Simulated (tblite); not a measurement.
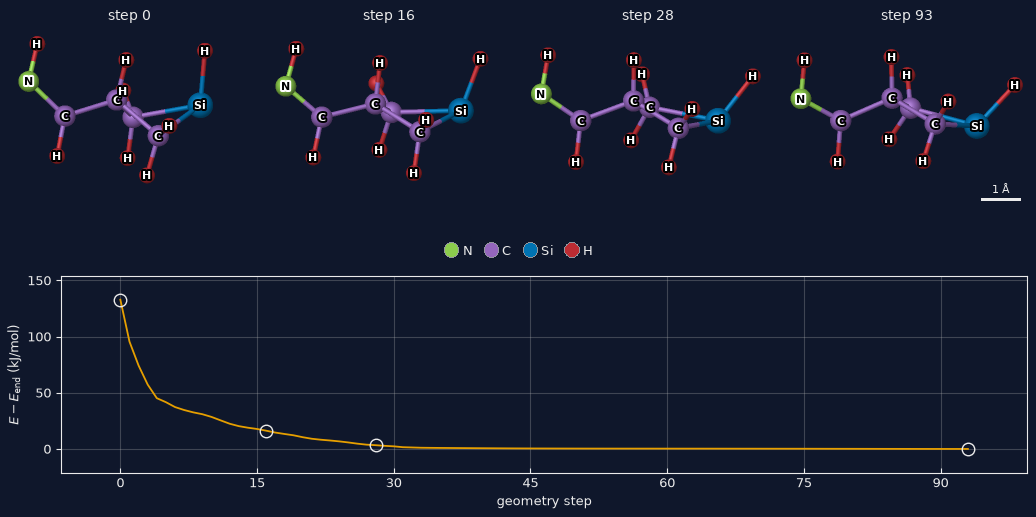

Frames of a relaxation of C4H8NSi (multiplicity 2), marked on the history of the run. The picture is a ball-and-stick view, seen at a tilt.

Computed with GFN2-xTB geometry optimisation, gas phase in tblite. 

What happens along the run?

Answer. An H atom moves most after the best rigid fit: 1.32 Å. By element the largest moves are H 1.32 Å, Si 0.54 Å, N 0.48 Å, C 0.39 Å. Near-neighbour distances that change, for instance: C–C 2.078 → 2.380 Å, C–N 1.319 → 1.254 Å, C–Si 1.886 → 1.920 Å, C–H 1.118 → 1.089 Å. Bond angles that change, for instance: C–C–C 85.9° → 100.7°, C–Si–C 66.9° → 76.6°, H–C–H 117.0° → 107.5°. Among other motions, torsion angles change about C–C by about 20°. The energy falls by 132.9 kJ/mol in 93 geometry steps. From step 0 to 16: an H atom moves most (0.51 Å), energy −116.6 kJ/mol. From step 16 to 28: an H atom moves most (0.62 Å), energy −12.9 kJ/mol. From step 28 to 93: an H atom moves most (0.38 Å), energy −3.35 kJ/mol.

| step | E − E(0), kJ/mol |
| --- | --- |
| 0 | 0.00 |
| 1 | -37.32 |
| 2 | -58.63 |
| 3 | -75.61 |
| 4 | -87.68 |
| 5 | -91.26 |
| 6 | -95.60 |
| 7 | -98.24 |
| 8 | -100.32 |
| 9 | -101.97 |
| 10 | -104.37 |
| 14 | -113.99 |
| 19 | -120.73 |
| 23 | -125.35 |
| 27 | -129.06 |
| 32 | -131.57 |
| 36 | -132.03 |
| 41 | -132.30 |
| 45 | -132.45 |
| 49 | -132.52 |
| 54 | -132.57 |
| 58 | -132.59 |
| 62 | -132.61 |
| 67 | -132.64 |
| 71 | -132.67 |
| 76 | -132.71 |
| 80 | -132.76 |
| 84 | -132.82 |
| 89 | -132.88 |
| 93 | -132.89 |

Time and hardware: the GFN2-xTB geometry optimisation behind this (14 atoms in its input) needed 0.52 s of wall time on one thread of Arm Neoverse V1, with a peak memory of 0.18 GiB. The host was shared with other jobs.
